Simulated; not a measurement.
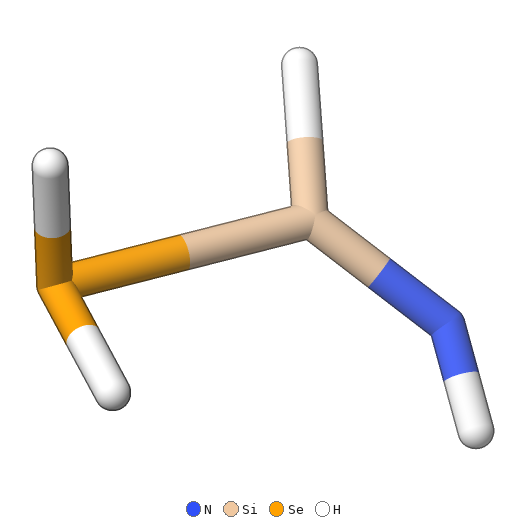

Charge +1, singlet. The geometry was computed by an optimisation with PBE-D4/def2-SVP. No frequency run is at hand to confirm it as a minimum. Level of theory: RKS PBE-D4/def2-SVP.

Q: Estimate the dispersion correction.

A: −12.5 kJ/mol.

The run behind this (7 atoms in its input) took 14 s (wall time) on 2 threads of Intel Xeon Platinum 8488C. The host was shared with other jobs. The program was a development build.
